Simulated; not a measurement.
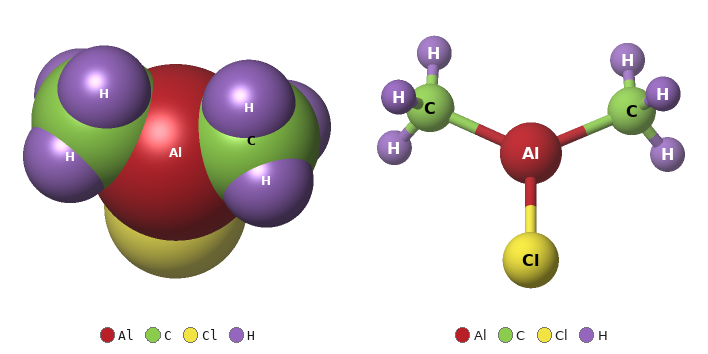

(Drawn from a calculation with the program.)

The same structure drawn twice, from different directions.

> Count the atoms of each element.

C₂H₆AlCl, 10 atoms: 2 carbon, 6 hydrogen, 1 aluminium and 1 chlorine.

> How many bonds of each kind are drawn?

6 C–H, 2 C–Al, 1 Al–Cl. Sticks follow a distance rule.

The PBE0-D4/def2-TZVP relaxation behind this (10 atoms in its input) took 33 s on 8 threads of Arm Neoverse V1. The host was shared, so the time is rough. The program was a development build.
